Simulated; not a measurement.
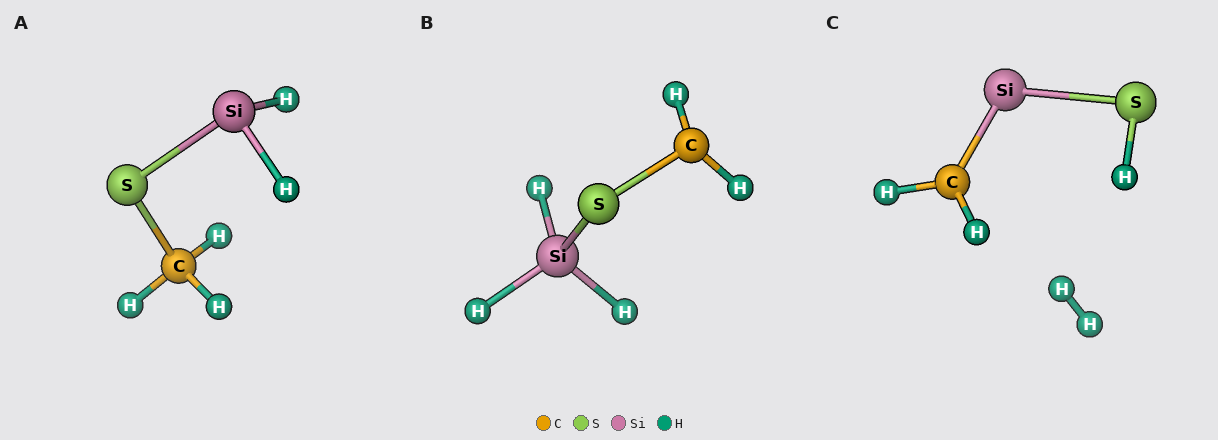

3 stationary structures of one formula. The species has charge −1 and is a spin singlet. Geometries: PBE0-D4/def2-TZVPD. Electronic energies: RHF-CCSD(T) (frozen core)/def2-TZVPPD, without zero-point energy. No frequency run is at hand to confirm each as a minimum. Each is one conformer, not always the lowest.

**Which structure is the most stable?**

A is lowest (Cs); C lies 21.9 kcal/mol above it (C1), B lies 28.4 kcal/mol above it (Cs).

Timing: 3 timed runs behind this (CCSD(T)/def2-TZVPPD; inputs of 8 atoms) needed 32 to 82 s of wall time each, on 2 threads of Arm Neoverse V1. The hosts were shared, and the program was a development build.
